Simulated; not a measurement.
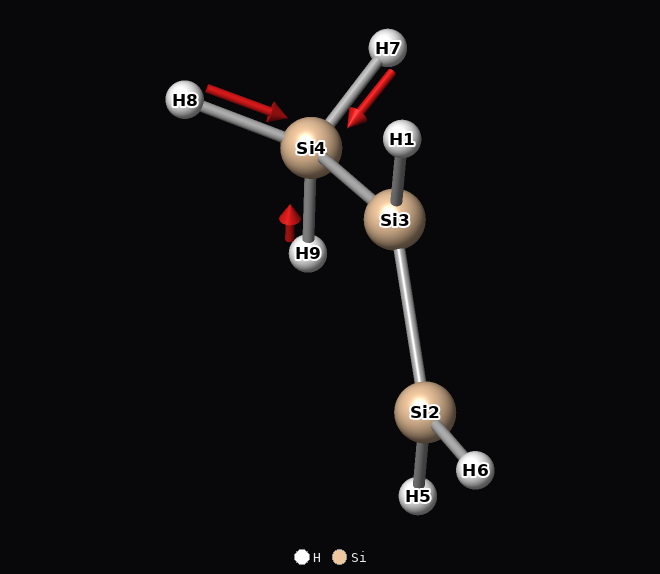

The arrows show one normal mode. Harmonic vibrations computed with RKS PBE0-D4/def2-TZVP at a stationary point of the same level.

Question: Describe the motion.

Answer: Mostly in-phase stretching of 3 Si–H bonds.

Question: Estimate its harmonic wavenumber.

Answer: 2216 cm⁻¹; it is mode 16 of 21 counted from the lowest.

Timing: the PBE0-D4/def2-TZVP vibrational analysis behind this (9 atoms in its input) took 1.9 min on 2 threads of Arm Neoverse V1. The host was shared, so the time is rough. The program was a development build.
